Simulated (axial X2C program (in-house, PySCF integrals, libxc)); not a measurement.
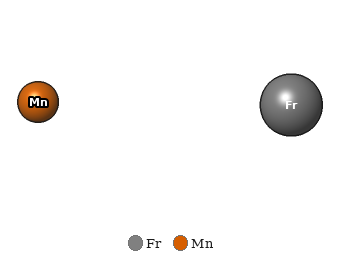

Figure 1. The molecule at the reference distance of 4.600 Å.

Relativistic diatomic calculation, with input and output: FrMn⁻

System: FrMn⁻, single determinant with M_S = 5/2 and |Λ| = 0.
Method: HF, spin-free X2C-1e, Fr dyall-av2z, Mn dyall-av2z (cores contracted) (axial X2C program (in-house, PySCF integrals, libxc)).

### Input
```
{"zs": [87, 25], "q": -1, "bas": ["dyall-av2z", "dyall-av2z"], "levels": ["PBE0", "HF", "B97-3", "BLYP"], "cc": false, "r0": 3.42, "npts": 10, "nst": 2, "ntry": 6}
```

The line is the task of a batch: nuclear charges, charge, bases, the levels to run, a first guess of the distance and further settings. This report covers HF without spin-orbit coupling. The log is that of the reference distance 4.6 Å.

The run was one of a batch that the task file lists, launched with:
```bash
python <driver script> task.json out
```

### Log
```
spin-free X2C-1e  HF
basis functions 221  fitting functions 1361  grid points 5812
iter        total energy     max residual
   1     -25416.178389421     7.06e-01
   2     -25416.221617837     1.14e-02
   3     -25416.224024050     2.53e-02
   4     -25416.225329617     1.37e-02
   5     -25416.226398631     4.63e-03
   6     -25416.227096266     1.01e-02
   7     -25416.227607539     7.86e-03
   8     -25416.227720434     1.48e-03
   9     -25416.227806073     3.80e-03
  10     -25416.227830278     2.14e-03
  11     -25416.227850149     3.58e-04
  12     -25416.227861460     1.46e-03
  13     -25416.227868024     1.03e-03
  14     -25416.227870365     1.85e-04
  15     -25416.227871169     1.94e-04
  16     -25416.227871404     1.71e-04
  17     -25416.227871465     3.61e-05
  18     -25416.227871478     1.67e-05
  19     -25416.227871481     1.82e-05
  20     -25416.227871482     4.74e-06
  21     -25416.227871482     2.37e-06
converged
one-electron -35160.94975897  Coulomb 9978.33368725  exact exchange -483.82058971  xc functional 0.00000000  nuclear repulsion 250.20878995
```

### The points of the curve

```tsv
R (Å)	E (hartree)	dipole (D; origin at the first atom, positive when the second is positive)	highest filled (eV)	lowest empty (eV)
4.186	−25416.225531	−3.60	−0.52	1.43
4.324	−25416.226680	−4.15	−0.54	1.43
4.462	−25416.227426	−4.61	−0.57	1.43
4.600	−25416.227871	−4.97	−0.58	1.44
4.761	−25416.228118	−5.26	−0.60	1.44
4.922	−25416.228164	−5.40	−0.61	1.44
5.129	−25416.228042	−5.35	−0.61	1.44
```

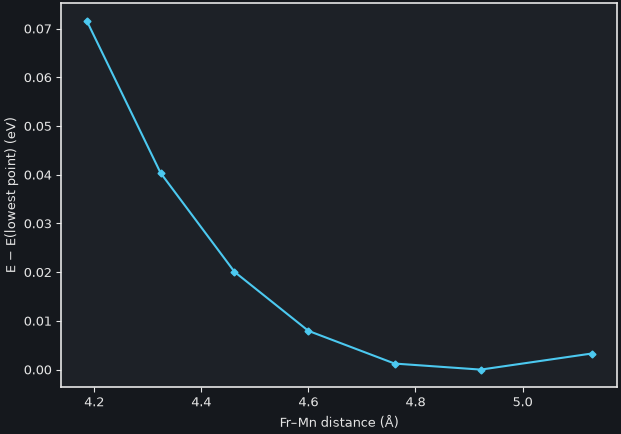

Figure 2. Energy at 7 bond lengths, for one set of occupations held fixed; the line joins the points. A polynomial of degree 5 through 7 points gives rₑ = 4.887 Å, ωₑ = 30.12 cm⁻¹, ωₑxₑ = 0.42 cm⁻¹ and Bₑ = 0.01601 cm⁻¹. The minimum lies 0.14 eV below Fr⁻ + Mn, each computed as one determinant at the same level.

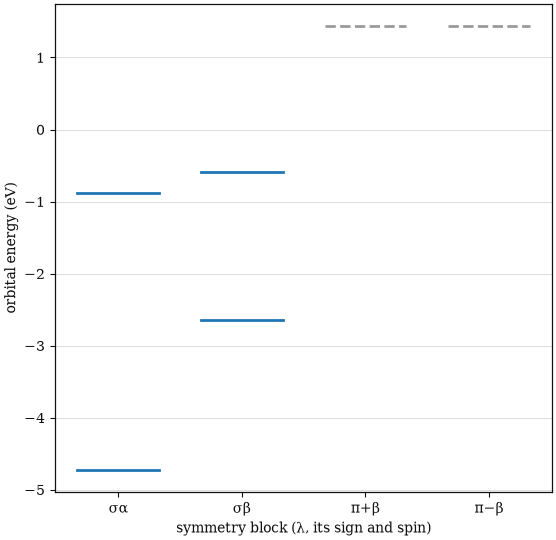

Figure 3. Orbital energies near the frontier at 4.60 Å, filled (solid) and empty (dashed); a label such as π−α means λ = −1 and α spin. The highest filled orbital (σβ; 55 % Fr s, 33 % Fr p) lies at −0.58 eV, the lowest empty one (π+β; 99 % Fr p) at 1.44 eV.

### Summary

```
                    quantity                                                                 value
                     outcome                                                             converged
              bond length rₑ                                                               4.887 Å
                          ωₑ                                                            30.12 cm⁻¹
       energy at the minimum                                                  −25416.22817 hartree
   depth below the fragments                                                               0.14 eV
largest ⟨S²⟩ along the curve                                                                  9.64
                    hardware  1 thread of Arm Neoverse N1, 16 GiB of memory available, shared host
                   wall time                                                                  13 s
                 peak memory                                                              0.54 GiB
```

### Notes

Hartree–Fock lacks correlation, so it usually binds too weakly. To bear in mind: 7 of the 10 points asked for were kept.
